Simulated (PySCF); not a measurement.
```xyz
13
charge -1, multiplicity 1
C     1.8894    0.1750    0.8582
C     0.6663   -0.2112    1.1251
C    -0.2026   -0.9180    0.2170
C    -1.1348    0.0599   -0.6846
S    -2.1909   -0.9810   -1.7734
C    -1.9440    0.8420    0.2490
N    -2.6278    1.2357    1.0787
H     2.5515    0.6380    1.5715
H     2.1150    0.0192   -0.1730
H     0.3111    0.0459    2.0901
H    -0.8739   -1.4621    0.8326
H     0.3458   -1.5322   -0.5209
H    -0.4455    0.7477   -1.2467
```

Geometry: a frame of a GFN2-xTB molecular-dynamics simulation, not a minimum.

What structure does this define?

Formula C5H6NS(-). As SMILES it reads `C=CC[C@@H]([S-])C#N`. It has no ring. Among its groups: nitrile, alkene. Coordination, clear cases only: 2 C trigonal planar; 2 C tetrahedral.

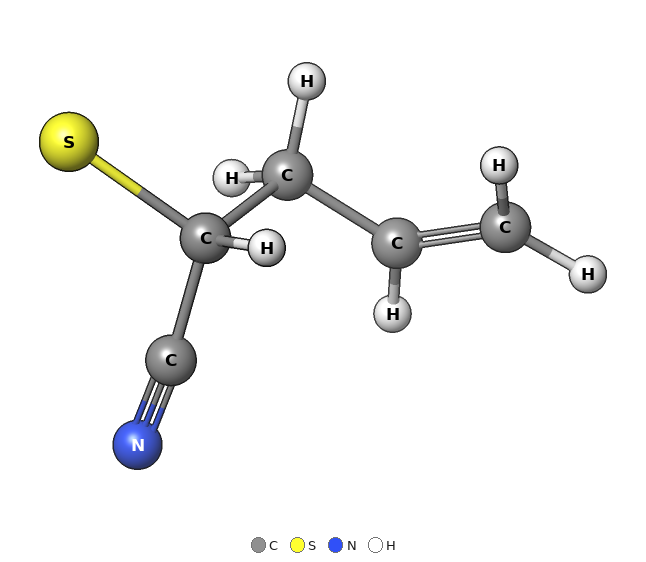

The PBE0/pcSseg-1 NMR shielding run behind this (13 atoms in its input) took 42 s (wall time) on one thread (processor not recorded).
